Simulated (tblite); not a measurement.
**CH5GaS: frequency calculation**

CH5GaS, computed with GFN1-xTB, R-SCC (tblite 0.8.0).

The geometry was optimised with GFN1-xTB.

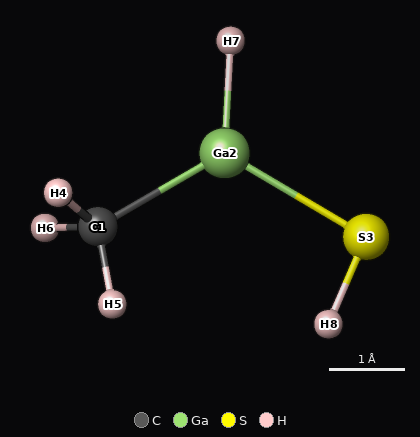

Figure 1. The input geometry (ball-and-stick view, seen at a tilt; atoms are numbered from 1 in the order of the input). Sticks mark near contacts. Bond lengths as drawn: C–Ga 2.02 Å, C–H 1.10 Å, Ga–H 1.56 Å, Ga–S 2.21 Å and H–S 1.32 Å.

### The input (job.py)
```python
import json
import numpy as np
from tblite.interface import Calculator
from tblite.interface import symbols_to_numbers
from ase.data import atomic_masses

symbols = list(map(str, np.loadtxt("start.xyz", skiprows=2, usecols=0, dtype=str, ndmin=1)))
numbers = np.array(symbols_to_numbers(symbols))
positions = np.loadtxt("start.xyz", skiprows=2, usecols=(1, 2, 3), ndmin=2) / 0.529177210903

calc = Calculator("GFN1-xTB", numbers, positions, charge=0, uhf=0)
calc.set("verbosity", 0)
calc.set("accuracy", 0.01)
sp = calc.singlepoint()
h = 0.005  # bohr
n = positions.size
H, D = np.zeros((n, n)), np.zeros((n, 3))
for a in range(n):
    g, d = [], []
    for sign in (1, -1):
        x = positions.ravel().copy()
        x[a] += sign * h
        calc.update(x.reshape(-1, 3))
        y = calc.singlepoint()
        g.append(y.get('gradient').ravel())
        d.append(y.get('dipole'))
    H[a], D[a] = (g[0] - g[1]) / (2 * h), (d[0] - d[1]) / (2 * h)
mass = np.repeat(atomic_masses[numbers], 3)
H = (H + H.T) / 2 / np.sqrt(np.outer(mass, mass))
# project out translations and rotations
com = positions - atomic_masses[numbers] @ positions / atomic_masses[numbers].sum()
T = [np.tile(v, len(numbers)) for v in np.eye(3)] + [np.cross(com, v).ravel() for v in np.eye(3)]
U, sv, _ = np.linalg.svd((np.array(T) * np.sqrt(mass)).T)
Q = U[:, (sv > 1e-3 * sv.max()).sum():]
w, V = np.linalg.eigh(Q.T @ H @ Q)
freq = np.sign(w) * np.sqrt(np.abs(w)) * 5140.487
inten = (((Q @ V).T / np.sqrt(mass)) @ D) ** 2
inten = inten.sum(axis=1) * 974.88
print(f"E = {sp.get('energy'):.8f} Eh, max gradient {np.abs(sp.get('gradient')).max():.2e} Eh/bohr")
print("mode   frequency/cm^-1   IR/(km/mol)")
for i, (v, s) in enumerate(zip(freq, inten), 1):
    print(f"{i:4d} {v:14.2f} {s:14.3f}")
zpe = freq[freq > 0].sum() / 2 / 219474.63
print(f"imaginary modes: {(freq < -10).sum()}, zero-point energy {zpe:.6f} Eh = {zpe * 27.211386:.4f} eV")
out = {k: np.asarray(sp.get(k)).tolist() for k in ("energy", "gradient", "charges", "dipole", "orbital-energies", "orbital-occupations")}
out.update(symbols=symbols, positions=(positions * 0.529177210903).tolist(), frequencies=freq.tolist(), intensities=inten.tolist(), zpe=zpe)
json.dump(out, open("results.json", "w"))
```

### File start.xyz
```
8

C     -0.818085     0.641782    -0.518874
Ga     1.028367     0.024733     0.015091
S      1.205345    -1.744109     1.323236
H     -1.011442     1.683141    -0.238100
H     -1.602312     0.036319    -0.052063
H     -0.976357     0.584516    -1.601934
H      2.357910     0.702623    -0.430037
H     -0.091225    -1.986105     1.446781
```

Run as:
```bash
python job.py
```

### The program's output
```
E = -9.85606989 Eh, max gradient 2.37e-05 Eh/bohr
mode   frequency/cm^-1   IR/(km/mol)
   1          66.59          0.033
   2         136.95          9.765
   3         217.95         67.329
   4         366.82         39.340
   5         420.05         46.089
   6         497.43         63.013
   7         532.86         86.978
   8         604.06        143.127
   9         655.58        101.881
  10         706.19        273.758
  11        1257.46         17.124
  12        1444.04          2.958
  13        1449.27          4.948
  14        1884.63        621.715
  15        2581.04        249.548
  16        2951.19         20.505
  17        2981.44         30.928
  18        2986.00         37.739
imaginary modes: 0, zero-point energy 0.049526 Eh = 1.3477 eV
```

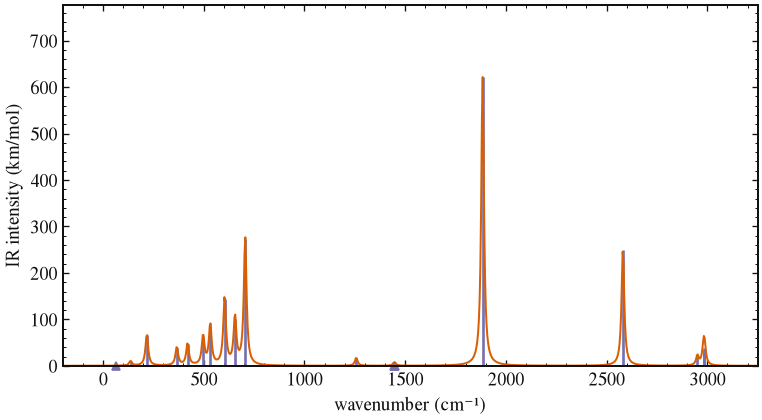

Figure 2. Harmonic infrared spectrum, unscaled: sticks (degenerate modes added up, dark ones marked on the axis) with a Lorentzian envelope of 16 cm⁻¹ full width, scaled to the tallest stick. 18 modes from 67 to 2986 cm⁻¹, none imaginary. The strongest line is at 1885 cm⁻¹ (622 km/mol).

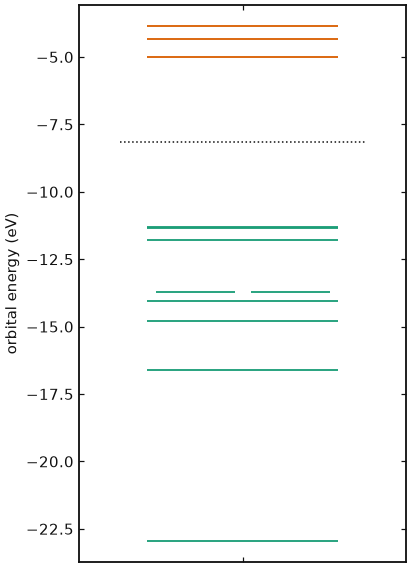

Figure 3. Orbital energies near the frontier; the dotted line parts filled from empty levels, and levels within 0.02 eV of each other stand side by side. Highest filled −11.32 eV, lowest empty −4.98 eV, 6.34 eV apart.

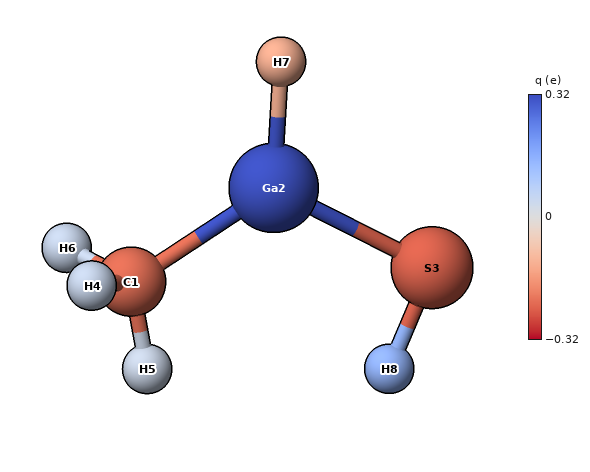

Figure 4. Mulliken charges, as the colour of each atom (ball-and-stick view, seen at a tilt; atoms are numbered from 1 in the order of the input). By element: C −0.22, Ga +0.31, S −0.23 and H −0.12 to +0.14 e.

### Key numbers

```tsv
quantity	value
outcome	converged
total energy	−9.856070 hartree
basis functions	32
largest force	0.002 eV/Å
HOMO	−11.32 eV
LUMO	−4.98 eV
zero-point energy	0.049526 hartree
dipole moment	2.20 D
wavenumbers, lowest and highest	67 and 2986 cm⁻¹
hardware	1 thread of Intel Xeon @ 2.50GHz (Skylake/Cascade Lake), 189 GiB of memory available, shared host
wall time	0.79 s
peak memory	0.067 GiB
```
